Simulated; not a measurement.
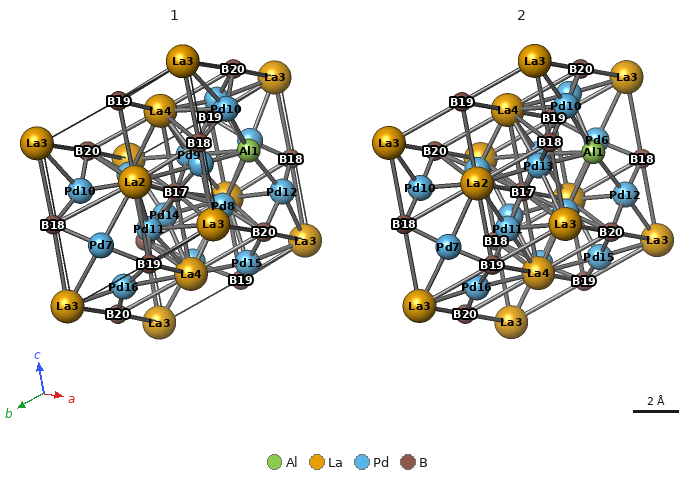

Two geometries of a defect cell of composition La3AlB4Pd12, drawn at one scale. One is the start of a relaxation, the other its converged end. Style: ball-and-stick. Shown: the cell of the calculation, from a free direction.

Level of theory: DFT PBEsol, scalar-relativistic, plane waves, PAW. Set-up: plane-wave cutoff 420 eV; k-point mesh 4 × 4 × 4; occupations gaussian; smearing width 0.05 eV; mesh shifted by (0.5, 0.5, 0.5); no spin polarisation; atoms relaxed in a fixed cell; force threshold 0.03 eV/Å; at most 40 steps.

Question: Which of the two is the end point?

Answer: Structure 1 is the relaxed one. Atoms near the defect were shaken at random by about 0.05 Å in each direction, so part of the fall in energy undoes that. The energy falls by 2.173 eV per cell of the calculation in 7 geometry steps. Largest force component: 0.62 eV/Å at the start, 0.01 eV/Å at the end. A Pd atom moves most: 0.56 Å roughly along [1 2 1]. Largest moves by element: Pd 0.56 Å, La 0.27 Å, B 0.21 Å, Al 0.13 Å. The cell doesn't change. Among the contacts that change: Al–Pd 3.111 → 2.477 Å, Al–Pd 3.056 → 2.478 Å, B–La 3.766 → 4.146 Å, B–La 3.766 → 3.391 Å. Among the angles between lasting bonds that change: B–Pd–B 175.4° → 141.9°, B–Pd–B 174.3° → 142.1°, Pd–B–Pd 91.4° → 122.1°.

Limits of the set-up: the periodic images lie only 7.5 Å apart, so the values are limited by the cell's size.

Run time: the PBEsol relaxation behind this (20 atoms in its input) took 4.5 min of wall time on 8 threads of Arm Neoverse V2, with a peak memory of 2.9 GiB. Launch command: `dft run input.yaml --threads 8 --pin off --max-ram 14336MiB --backend cpu --events-out ev --progress --plain --runs-dir out`. The host was shared with other jobs. The program was a development build.
